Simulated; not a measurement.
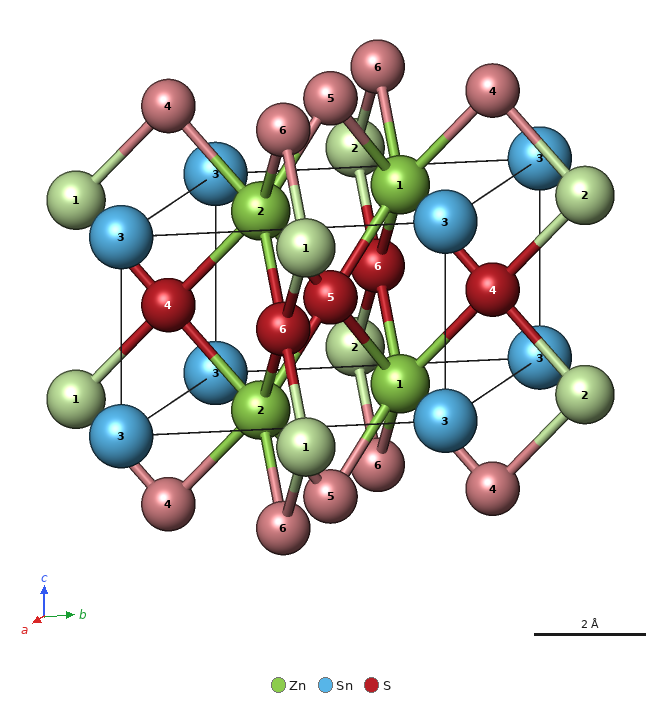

Figure 1. The structure (ball-and-stick view of the cell of the calculation, seen slightly off an axis; neighbours outside the cell are drawn fainter; atoms are numbered from 1 in the order of the input). An atom can appear more than once, as a periodic image.

**Zn$_{2}$SnS$_{3}$: single-point calculation**

The run: single-point calculation of Zn$_{2}$SnS$_{3}$ (6 atoms in the cell). Method and program: DFT PBE, scalar-relativistic, plane waves, PAW, no spin polarisation.

The structure was made by swapping elements on the sites of another compound; it need not be a known phase. It belongs to a series of runs on one base structure; here: ScCo3B2 type (P6/mmm, No. 191). Figures and captions count atoms from 1; the log counts them from 0 in places.

## Output
```
Engine: dft, aarch64-unknown-linux-gnu
Pseudopotentials: kind: paw
Pseudopotential: Zn, paw, valence charge 12, recommended cutoff 420 eV (normal), Zn.paw
Pseudopotential: Sn, paw, valence charge 14, recommended cutoff 420 eV (normal), Sn.paw
Pseudopotential: S, paw, valence charge 6, recommended cutoff 420 eV (normal), S.paw
Functional definition: PBE
  parameter kappa = 0.804
  parameter beta = 0.06672455060314922
  exchange = pbe_x(kappa = kappa, mu = beta*pi^2/3)
  correlation = pbe_c(beta = beta)
Crystal: 6 atoms, lattice volume = 114.934 Å³
Basis set: ecut = 420 eV, 2263 PW (Γ), exchange–correlation on 90×90×50 points (8 copies of the dense FFT grid, shifted against one another)
Bands: 34, of which v1, the nominal top of the filled ones, is band 28 counted from 1 (27 counted from 0)
Symmetry: 24 space group operations
Space group: P6/mmm (ITA 191), of the structure as read, at distance tolerance 4.9e-5 Å
k-points: 28 of 216
Non-local potential: Zn, projectors of the file, l = 0: 2, l = 1: 2, l = 2: 3, l = 3: 1
Non-local potential: Sn, projectors of the file, l = 0: 2, l = 1: 2, l = 2: 2, l = 3: 2
Non-local potential: S, projectors of the file, l = 0: 2, l = 1: 2, l = 2: 2
PAW form: soft (Blöchl's): semilocal exchange-correlation on the pseudo side does not see the compensation charge
PAW one-centre angular grid: Zn, 590 points (default); XC on 64 Gauss nodes
PAW one-centre angular grid: Sn, 590 points (default); XC on 64 Gauss nodes
PAW one-centre angular grid: S, 110 points (default); XC on 64 Gauss nodes
Initial density: superposition of atomic densities (neutral atoms: chi_scale 0, normalization atom), corrected by the library's trained network
Initial wavefunctions: pseudopotential atomic-orbital guess
Functional: x = pbe(κ = 0.804, μ = 0.2195149727645171), c = pbe(β = 0.06672455060314922)
SCF iter   1: F=—  HF=-15367.361924 eV  |F-HF|=—  |Δ(HF+E_count)|=         —  Δρ=2.20e-3  dr2=6.45e-3  ethr=1.77e-3  ⟨swp⟩=7.2  Hψ=4488  notcnv=0
preconditioner: auto → Kerker (q_TF=auto, 2.420 Å⁻¹)  [metal: Δε(μ)=0.023 eV  Ē_g=11.490 eV  σ=0.100 eV  W_gap=0.13  n_scr=32 (ndim 8)  ℏωp=25.9 eV  f_vac=0.000  D(μ)=4.85/eV (n_scr^D=44)]
SCF iter   2: F=—  HF=-15367.361179 eV  |F-HF|=—  |Δ(HF+E_count)|=   7.44e-4  Δρ=1.25e-3  dr2=2.61e-3  ethr=1.15e-5  ⟨swp⟩=2.5  Hψ=1703  notcnv=0
SCF iter   3: F=—  HF=-15367.361344 eV  |F-HF|=—  |Δ(HF+E_count)|=   1.65e-4  Δρ=9.97e-4  dr2=7.86e-4  ethr=4.66e-6  ⟨swp⟩=2.1  Hψ=1503  notcnv=0
SCF iter   4: F=—  HF=-15367.360960 eV  |F-HF|=—  |Δ(HF+E_count)|=   3.85e-4  Δρ=2.15e-4  dr2=4.85e-5  ethr=1.40e-6  ⟨swp⟩=2.0  Hψ=1442  notcnv=0
SCF iter   5: F=—  HF=-15367.360873 eV  |F-HF|=—  |Δ(HF+E_count)|=   8.64e-5  Δρ=7.73e-5  dr2=9.52e-6  ethr=8.66e-8  ⟨swp⟩=2.1  Hψ=1552  notcnv=0
SCF iter   6: F=—  HF=-15367.360875 eV  |F-HF|=—  |Δ(HF+E_count)|=   1.75e-6  Δρ=2.68e-5  dr2=1.31e-6  ethr=1.70e-8  ⟨swp⟩=2.5  Hψ=1568  notcnv=0
SCF iter   7: F=—  HF=-15367.360875 eV  |F-HF|=—  |Δ(HF+E_count)|=   3.19e-7  Δρ=1.09e-5  dr2=1.69e-7  ethr=2.34e-9  ⟨swp⟩=2.0  Hψ=1382  notcnv=0
SCF iter   8: F=-15367.360875 eV  HF=-15367.360875 eV  |F-HF|=4.98e-9  |Δ(HF+E_count)|=   1.10e-8  Δρ=2.60e-6  dr2=1.19e-8  ethr=1.79e-10  ⟨swp⟩=6.9  Hψ=3682  notcnv=0
SCF 1 converged in 8 iterations: F = -15367.360875 eV  dr2 = 1.19e-8
  greatest PAW one-centre occupation: 0.992 electrons in one spin orbital (limit 2), on the Sn atom at site 2 (counted from 0), in its partial waves of l = 2
```

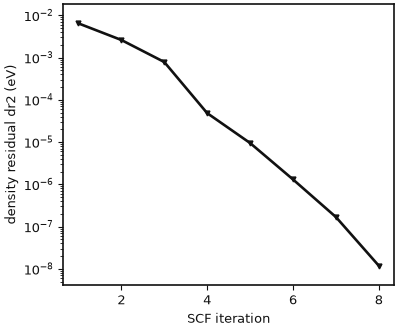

Figure 2. Convergence of the self-consistent field: density residual dr2 against the SCF iteration. The residual falls at every step.

```
SCF converged after 8 iterations
Free energy (F): -15367.360875 eV
Harris-Foulkes:  -15367.360875 eV  (|F-HF|=4.98e-9)
Internal energy: -15367.336752 eV  (E = F + TS)
E sigma→0 (E₀):  -15367.348814 eV
Entropy (-TS):   -0.024123 eV (-4.020 meV/atom)
Fermi energy:    8.988762 eV
--- Per-component energies (eV) ---
  E_band       = -13.580647
  E_kinetic    = 765.411094
  E_local      = -4783.396161  (includes V_loc(G=0)·N_el)
  E_nonlocal   = 1283.224434
  E_hartree    = 2170.724976
  E_xc         = -947.252854
  E_vxc        = -460.606704  (∫ρ·V_xc dr)
  E_paw        = -9590.135270  (= ΣΔE_a)
  E_vpaw       = -1159.662967  (= ΣTr[D̂ρ^β])
  E_aug_tail   = -0.000739  (compensation charges beyond the density's cutoff)
  E_ewald      = -4265.912232
  E_smearing   = -0.024123  (= −TS)
  E_closure    = 0.000000  (closes the sum)
  Σ components = -15367.360875   (vs F -15367.360875, Δ=0.00e0)
--- Forces (eV/Å), atoms counted from 1 ---
  atom   1  Zn     0.00000000    -0.00000000     0.00000000
  atom   2  Zn     0.00000000     0.00000000     0.00000000
  atom   3  Sn    -0.00000000     0.00000000     0.00000000
  atom   4  S     -0.00000000     0.00000000     0.00000000
  atom   5  S      0.00000000    -0.00000000     0.00000000
  atom   6  S     -0.00000000     0.00000000     0.00000000
  max |Σ_I F_I| component: 6.94e-18 eV/Å
--- Stress (GPa, compression-positive) ---
        8.404830      -0.000000       0.000000
        0.000000       8.404830       0.000000
        0.000000       0.000000      -8.733918
  P = ⅓ Tr σ = 2.6919 GPa (26.919 kbar)
--- Band table (eV; the first three rows and the last of 28) ---
  k-point 0: bands = ["-13.3266", "-13.3266", "-13.2866", "-13.2534", "-13.2534", "-5.7786", "-3.4207", "-3.4207", "0.5544", "1.2857", "1.5620", "1.5620", "1.6998", "1.6998", "1.8414", "1.8414", "1.9107", "1.9107", "2.2515", "2.7559", "3.9191", "3.9191", "5.2835", "8.0145", "8.0145", "8.7802", "8.8636", "8.8759", "8.8759", "11.4657", "11.4657", "12.5285", "12.5285", "13.0186"]
  k-point 1: bands = ["-13.3261", "-13.3261", "-13.2719", "-13.2580", "-13.2580", "-5.6053", "-3.3494", "-3.3494", "0.7982", "1.2967", "1.5641", "1.5641", "1.6869", "1.6869", "1.7877", "1.7877", "1.9812", "1.9812", "2.2742", "2.7376", "4.1163", "4.2122", "4.2122", "6.9507", "6.9507", "8.8565", "9.0502", "9.0502", "10.2931", "10.5264", "10.7059", "10.7059", "11.2305", "13.8548"]
  k-point 2: bands = ["-13.3250", "-13.3250", "-13.2671", "-13.2671", "-13.2424", "-5.1977", "-3.1994", "-3.1994", "0.9137", "1.4368", "1.5660", "1.5660", "1.5843", "1.5843", "1.8041", "1.8041", "2.0406", "2.1673", "2.1673", "2.6427", "3.7066", "4.9280", "4.9280", "5.4464", "5.4464", "7.9737", "8.5511", "9.0186", "9.1512", "9.1512", "9.4788", "9.4788", "13.4145", "15.7210"]
  k-point 27: bands = ["-13.3243", "-13.3243", "-13.2721", "-13.2721", "-13.2274", "-4.1733", "-4.1733", "-3.1957", "1.4993", "1.4993", "1.5340", "1.6166", "1.6349", "1.6349", "1.9296", "1.9568", "1.9568", "2.1167", "2.2967", "2.5102", "2.5102", "4.8588", "5.3260", "5.3260", "5.4454", "7.4752", "7.4752", "8.6889", "9.6230", "9.6230", "9.6582", "11.2347", "11.2347", "14.3760"]
```

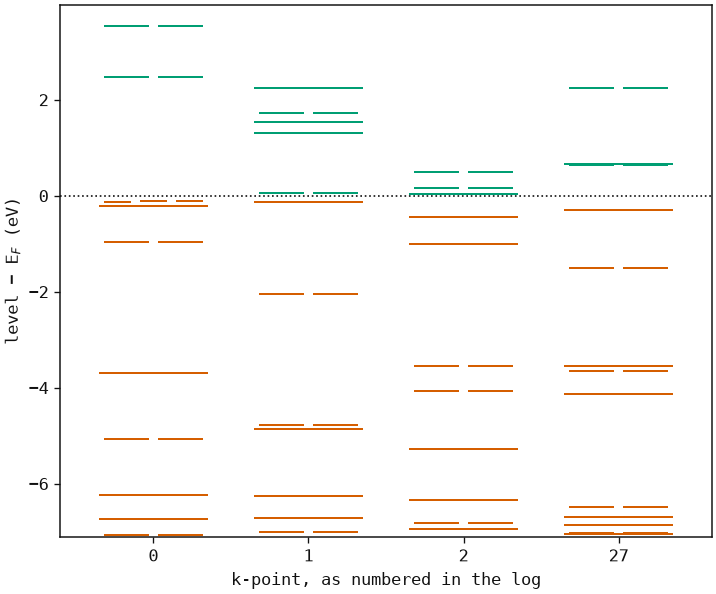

Figure 3. Kohn–Sham levels near the Fermi level (dotted) at the few k-points that the log prints; levels within 0.02 eV of each other stand side by side. The system is metallic on the full mesh.

The run was set up as follows.

## Input file
```yaml
crystal:
  lattice:
    - [6.0180123998, 0.0, 0.0]
    - [-3.0090061999, 5.2117516185, 0.0]
    - [0.0, 0.0, 3.6644753644]
  atoms:
    - { symbol: Zn, position: [0.3333333333, 0.6666666667, 0.0] }
    - { symbol: Zn, position: [0.6666666667, 0.3333333333, 0.0] }
    - { symbol: Sn, position: [0.0, 0.0, 0.0] }
    - { symbol: S, position: [0.5, 0.0, 0.5] }
    - { symbol: S, position: [0.5, 0.5, 0.5] }
    - { symbol: S, position: [0.0, 0.5, 0.5] }
basis:
  ecutwfc: 420
kpoints:
  mp_grid: { grid: [6, 6, 6] }
hamiltonian:
  xc: pbe
scf:
  occupations: { method: gaussian, width: 0.1 }
  lower_state_search: "off"
output:
  forces: true
  stress: true
  eigenvalues: true
```

Launched with:
```bash
dft run input.yaml --threads 1 --pin off --max-ram 2560MiB --backend cpu --events-out ev --progress --plain --runs-dir out
```

## Key numbers

```json
{"quantity": "outcome", "value": "converged"}
{"quantity": "space group (tolerance 0.01 Å)", "value": "P6/mmm (191)"}
{"quantity": "electrons treated", "value": "56"}
{"quantity": "free energy", "value": "−15367.3609 eV"}
{"quantity": "Fermi energy", "value": "8.989 eV"}
{"quantity": "gap on the k-point mesh", "value": "none (metallic)"}
{"quantity": "pressure", "value": "2.69 GPa"}
{"quantity": "largest force (length of the vector)", "value": "under 0.001 eV/Å"}
{"quantity": "hardware", "value": "1 thread of Arm Neoverse V1, 24 GiB of memory available, shared host"}
{"quantity": "wall time", "value": "7.8 s"}
{"quantity": "peak memory", "value": "0.41 GiB"}
```
